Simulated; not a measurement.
# Electron bands of BN

A single layer of BN with a hexagonal cell, flat, a = 2.511 Å in the plane. The bands below were computed with PBE (a plane-wave cutoff of 420 eV and 9 × 9 × 1 k-points). Dots are the computed points. Zero is the top of the valence band.

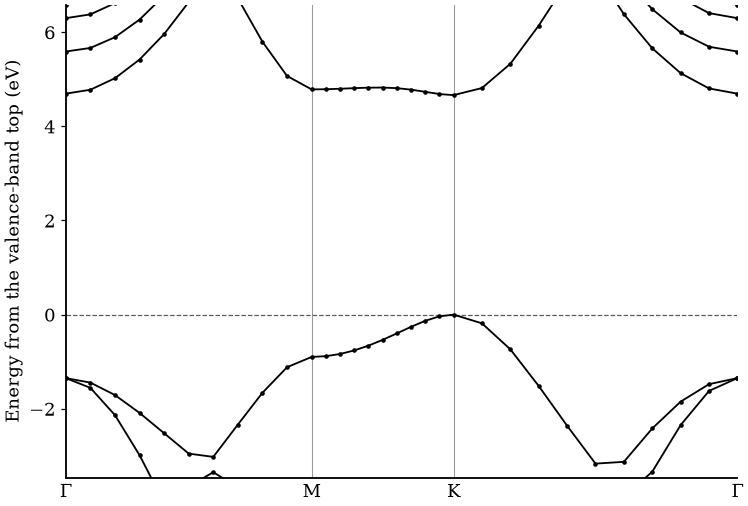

## Questions

1. Where on the path does the valence band peak?
2. Where is the bottom of the conduction band?
3. Is the gap on this path direct, and how large is it?

## Answers

1. At K.
2. At K.
3. Direct, 4.66 eV.

Gaps from PBE tend to fall short of measured ones, often by a third or more.

Run time: 4.8 s on 1 × NVIDIA H100 80GB HBM3 (shared by up to 6 runs) with 3 threads of AMD EPYC 7R13 (Zen 3), shared host (SCF and bands, PBE, BN, 2 atoms, k-mesh 9×9×1, cutoff 420 eV).
